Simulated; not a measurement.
# Layer-resolved density of states of B/Ag(110)

The density of states of B/Ag(110), projected onto the atoms of each layer (PBE, 4 × 5 k-points in the plane). Symbols along the top name the layers, the dashed line is the Fermi level. The brightest or darkest 1 % of values share one colour.

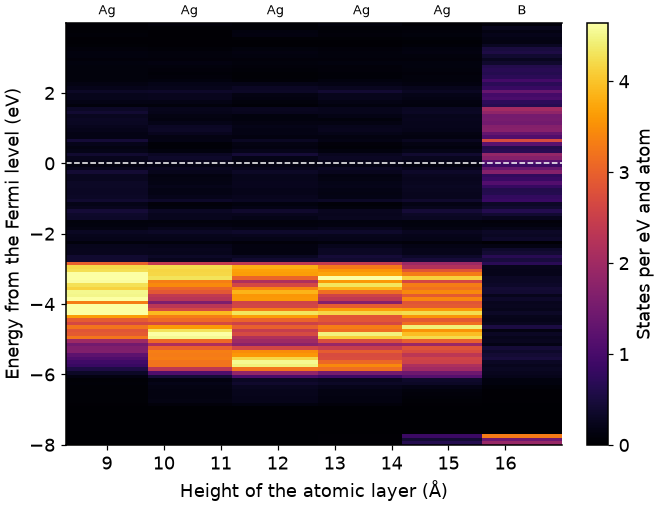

Within 1 eV of the Fermi level the B layer at 16.3 Å (one atom a cell, where full layers have four) has the most states, 1.17 per eV and atom, and the Ag layer at 13.5 Å the fewest, 0.19. There is one B atom to 47.3 Å² of surface. B sits on the upper face alone. The lower face is bare.

Unless a measurement is named, the values are calculated.

Measured cost: 9.3 min on 4 threads of Arm Neoverse V1, shared host (relaxation of atoms and DOS, PBE, Ag20B, 21 atoms, k-mesh 4×5×1, cutoff 420 eV).
